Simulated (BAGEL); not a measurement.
**One shape, several levels: AlH3O (AlH2(OH))**

We compute a comparison of 5 runs (HF/3-21G, B3LYP/6-31G*, B3LYP/cc-pVTZ, PBE0/cc-pVTZ, RI-MP2/cc-pVTZ) of AlH3O (AlH2(OH)). 

The calculation is run with BAGEL 1.2.2.

5 further runs of the same task are left out: 4 that didn't finish, 1 set aside as unsound or not needed.

### 1 The system as given

AlH3O: 5 atoms, total charge 0, spin state singlet. SMILES: `[H][Al]([H])[OH]`. Geometry: a GFN2-xTB relaxation, a rough one for these elements and not checked as a minimum.

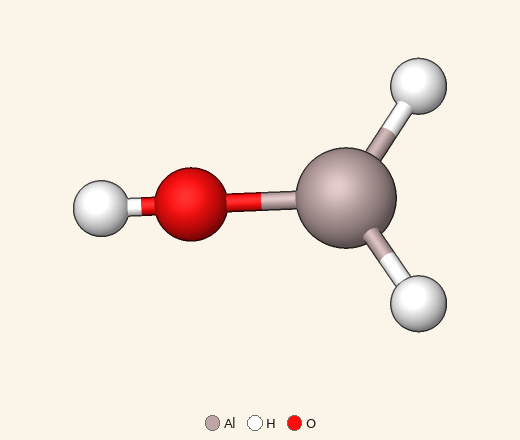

The structure, seen from a chosen angle (aluminium light grey, hydrogen white, oxygen red).

### 2 A single-point energy at HF/3-21G (density fitting with qzvpp-jkfit) (run 1)

The input, job.json:

```json
{ "bagel" : [

{
  "title" : "molecule",
  "basis" : "3-21g",
  "df_basis" : "qzvpp-jkfit",
  "angstrom" : "true",
  "geometry" : [
    { "atom" : "Al", "xyz" : [    0.271770,    0.451120,   -0.109270 ] },
    { "atom" : "H", "xyz" : [    1.798980,    0.417230,   -0.221380 ] },
    { "atom" : "H", "xyz" : [   -0.481020,    1.769010,   -0.311810 ] },
    { "atom" : "O", "xyz" : [   -0.555450,   -0.920030,    0.226660 ] },
    { "atom" : "H", "xyz" : [   -1.034280,   -1.717330,    0.415800 ] }
  ]
},
{ "title" : "hf" },
{ "title" : "print", "file" : "orbitals.molden", "orbitals" : "true" }

]}
```

Started as:

```console
$ BAGEL_NUM_THREADS=1 BAGEL job.json > job.out
```

The program printed:

```text
* using 1 threads per process

  ===============================================================
  ===============================================================

  *** Geometry ***

  { "atom" : "Al", "xyz" : [      0.513571,      0.852493,     -0.206490 ] },
  { "atom" : "H", "xyz" : [      3.399580,      0.788450,     -0.418348 ] },
  { "atom" : "H", "xyz" : [     -0.908996,      3.342944,     -0.589236 ] },
  { "atom" : "O", "xyz" : [     -1.049648,     -1.738605,      0.428325 ] },
  { "atom" : "H", "xyz" : [     -1.954506,     -3.245283,      0.785748 ] },

  Number of auxiliary basis functions:      259

  Since a DF basis is specified, we compute 2- and 3-index integrals:
    o Being stored without compression. Storage requirement is 0.002 GB

  Number of basis functions:       28
  Number of electrons      :       24

    * METHOD: MOLECULE                             0.04

  *** RHF ***

  === Nuclear Repulsion ===
    53.3196485550

      * DIIS with orbital gradients will be used.

  === RHF iteration (3-21g) ===
      0       -316.68284718          0.04760846           0.00
      1       -316.76086053          0.02977183           0.00
      2       -316.80442741          0.00187290           0.00
      3       -316.80481813          0.00016760           0.00
      4       -316.80482336          0.00002838           0.00
      5       -316.80482351          0.00000646           0.00
      6       -316.80482352          0.00000097           0.00
      7       -316.80482352          0.00000023           0.00
      8       -316.80482352          0.00000007           0.00
      9       -316.80482352          0.00000003           0.00
     10       -316.80482352          0.00000000           0.00
    * SCF iteration converged.

    * Permanent dipole moment:
           (    0.292381,     0.488595,    -0.113660) a.u.

    * METHOD: HF                                   0.08

    * METHOD: PRINT                                0.00

  ===============================================================
```

It took 0.24 s on 1 thread of Arm Neoverse V1, shared host.

### 3 The energy at B3LYP/6-31G(d) (density fitting with qzvpp-jkfit, spherical functions) (run 2)

The input, input.json:

```json
{ "bagel" : [

{
  "title" : "molecule",
  "basis" : "6-31gs.json",
  "df_basis" : "qzvpp-jkfit",
  "angstrom" : true,
  "geometry" : [
    { "atom" : "Al", "xyz" : [       0.271770,       0.451120,      -0.109270 ] },
    { "atom" : "H", "xyz" : [       1.798980,       0.417230,      -0.221380 ] },
    { "atom" : "H", "xyz" : [      -0.481020,       1.769010,      -0.311810 ] },
    { "atom" : "O", "xyz" : [      -0.555450,      -0.920030,       0.226660 ] },
    { "atom" : "H", "xyz" : [      -1.034280,      -1.717330,       0.415800 ] }
  ]
},

{ "title" : "ks", "xc_func" : "b3lyp" },

{ "title" : "print", "file" : "orbitals.molden", "orbitals" : true }

]}
```

The basis set 6-31G* is read from a file made from the Basis Set Exchange's data (not shown).

Started as:

```console
$ BAGEL_NUM_THREADS=1 BAGEL input.json > input.out
```

The program printed:

```text
* using 1 threads per process

  ===============================================================
  ===============================================================

  *** Geometry ***

  { "atom" : "Al", "xyz" : [      0.513571,      0.852493,     -0.206490 ] },
  { "atom" : "H", "xyz" : [      3.399580,      0.788450,     -0.418348 ] },
  { "atom" : "H", "xyz" : [     -0.908996,      3.342944,     -0.589236 ] },
  { "atom" : "O", "xyz" : [     -1.049648,     -1.738605,      0.428325 ] },
  { "atom" : "H", "xyz" : [     -1.954506,     -3.245283,      0.785748 ] },

  Number of auxiliary basis functions:      259

  Since a DF basis is specified, we compute 2- and 3-index integrals:
    o Being stored without compression. Storage requirement is 0.003 GB

  Number of basis functions:       38
  Number of electrons      :       24

    * METHOD: MOLECULE                             0.05

  *** Kohn-Sham DFT ***

    * Removing 6651 points whose weight is below 1.00e-10
    * Grid points: 67879

  === Nuclear Repulsion ===
    53.3196485550

       - DIIS with orbital gradients will be used.

  === KS iteration (b3lyp / 6-31gs.json) ===
      0       -306.24630311          0.19901804           0.09
      1       -298.06203826          0.10552182           0.07
      2       -302.78096956          0.19465757           0.06
[... 17 lines of this table left out ...]
     20       -319.47672562          0.00000000           0.06
    * SCF iteration converged.

    * Permanent dipole moment:
           (    0.294070,     0.490202,    -0.115598) a.u.

    * METHOD: KS                                   1.55

    * METHOD: PRINT                                0.00

  ===============================================================
```

It took 1.7 s on 1 thread of Arm Neoverse V1, shared host; peak memory 0.15 GiB.

### 4 A single-point energy at B3LYP/cc-pVTZ (density fitting with qzvpp-jkfit) (run 3)

The input, input.json:

```json
{ "bagel": [

{
  "title": "molecule",
  "basis": "cc-pvtz.json",
  "df_basis": "qzvpp-jkfit",
  "angstrom": "true",
  "geometry": [
    { "atom": "Al", "xyz": [       0.271770,       0.451120,      -0.109270 ] },
    { "atom": "H", "xyz": [       1.798980,       0.417230,      -0.221380 ] },
    { "atom": "H", "xyz": [      -0.481020,       1.769010,      -0.311810 ] },
    { "atom": "O", "xyz": [      -0.555450,      -0.920030,       0.226660 ] },
    { "atom": "H", "xyz": [      -1.034280,      -1.717330,       0.415800 ] }
  ]
},

{
  "title": "ks",
  "xc_func": "b3lyp"
},

{
  "title": "print",
  "file": "orbitals.molden",
  "orbitals": "true"
}

]}
```

The basis set cc-pVTZ is read from a file made from the Basis Set Exchange's data (not shown).

Started as:

```console
$ BAGEL_NUM_THREADS=1 BAGEL input.json > input.out
```

The program printed:

```text
* using 1 threads per process

  ===============================================================
  ===============================================================

  *** Geometry ***

  { "atom" : "Al", "xyz" : [      0.513571,      0.852493,     -0.206490 ] },
  { "atom" : "H", "xyz" : [      3.399580,      0.788450,     -0.418348 ] },
  { "atom" : "H", "xyz" : [     -0.908996,      3.342944,     -0.589236 ] },
  { "atom" : "O", "xyz" : [     -1.049648,     -1.738605,      0.428325 ] },
  { "atom" : "H", "xyz" : [     -1.954506,     -3.245283,      0.785748 ] },

  Number of auxiliary basis functions:      259

  Since a DF basis is specified, we compute 2- and 3-index integrals:
    o Being stored without compression. Storage requirement is 0.023 GB

  Number of basis functions:      106
  Number of electrons      :       24

    * METHOD: MOLECULE                             0.09

  *** Kohn-Sham DFT ***

    * Removing 6651 points whose weight is below 1.00e-10
    * Grid points: 67879

  === Nuclear Repulsion ===
    53.3196485550

       - DIIS with orbital gradients will be used.

  === KS iteration (b3lyp / cc-pvtz.json) ===
      0       -291.88866522          0.11511003           0.22
      1       -289.61715620          0.21691001           0.22
      2       -301.70173805          0.12543100           0.22
[... 11 lines of this table left out ...]
     14       -319.55301346          0.00000000           0.20
    * SCF iteration converged.

    * Permanent dipole moment:
           (    0.263144,     0.438726,    -0.103476) a.u.

    * METHOD: KS                                   3.60

    * METHOD: PRINT                                0.03

  ===============================================================
```

Wall time 3.9 s (1 thread of Arm Neoverse V1, shared host); peak memory 0.34 GiB.

Run 4 isn't shown in full; the table further down has it.

### 5 A single-point energy at RI-MP2/cc-pVTZ (density fitting with qzvpp-jkfit) (run 5)

job.json: that of step 2 with these lines changed.

```diff
@@ -4,5 +4,5 @@
   "title" : "molecule",
-  "basis" : "3-21g",
+  "basis" : "cc-pvtz.json",
   "df_basis" : "qzvpp-jkfit",
-  "angstrom" : "true",
+  "angstrom" : true,
   "geometry" : [
@@ -16,3 +16,3 @@
 { "title" : "hf" },
-{ "title" : "print", "file" : "orbitals.molden", "orbitals" : "true" }
+{ "title" : "mp2", "ncore" : 6 }
```

The basis set cc-pVTZ is read from a file made from the Basis Set Exchange's data (not shown).

Started as:

```console
$ BAGEL_NUM_THREADS=1 BAGEL job.json > job.out
```

The program printed:

```text
* using 1 threads per process

  ===============================================================
  ===============================================================

  *** Geometry ***

[... 29 lines left out ...]
    * SCF iteration converged.
[... 1 line left out ...]
    * Permanent dipole moment:
[... 2 lines left out ...]
    * METHOD: HF                                   0.36

  *** RHF ***

  === Nuclear Repulsion ===
    53.3196485550

      * DIIS with orbital gradients will be used.

  === RHF iteration (cc-pvtz.json) ===
      0       -318.60417713          0.00000000           0.02
    * SCF iteration converged.

    * Permanent dipole moment:
           (    0.253201,     0.422510,    -0.099201) a.u.

  === DF-MP2 calculation ===

    * freezing 6 orbitals
    * 3-index integral transformation done
    * assembly done

      MP2 correlation energy:   -0.3291223903      0.01

      MP2 total energy:       -318.9332995250

    * METHOD: MP2                                  0.06

  ===============================================================
```

It took 0.64 s on 1 thread of Arm Neoverse V1, shared host.

### 6 Overview of the runs

```csv
run,level,frozen core orbitals,energy (Eh),dipole moment (D),HOMO energy (eV),LUMO energy (eV),wall time
1,HF/3-21G (density fitting with qzvpp-jkfit),–,-316.804824,1.48,-10.91,2.18,0.24 s
2,"B3LYP/6-31G* (density fitting with qzvpp-jkfit, spherical functions)",–,-319.476726,1.48,-7.57,-0.75,1.7 s
3,B3LYP/cc-pVTZ (density fitting with qzvpp-jkfit),–,-319.553013,1.33,-7.77,-0.96,3.9 s
4,PBE0/cc-pVTZ (density fitting with qzvpp-jkfit),–,-319.322668,1.31,-7.95,-0.72,3.9 s
5,RI-MP2/cc-pVTZ (density fitting with qzvpp-jkfit),6,-318.933300,–,–,–,0.64 s
```

### 7 Outcome

```
                                          quantity          value
                               run 5: total energy  -318.93330 Eh
run 5: correlation energy (6 core orbitals frozen)     -329.1 mEh
```

In words: Over runs 1, 2, 3, 4 the dipole moment (its size) runs from 1.31 D (PBE0/cc-pVTZ) to 1.48 D (B3LYP/6-31G*). The two ends differ in method and basis. Over runs 1, 2, 3, 4 the HOMO–LUMO gap runs from 6.81 eV (B3LYP/cc-pVTZ) to 13.09 eV (HF/3-21G). Totals of different functionals can't be ranked against each other. All runs together took 10 s, the longest 3.9 s.
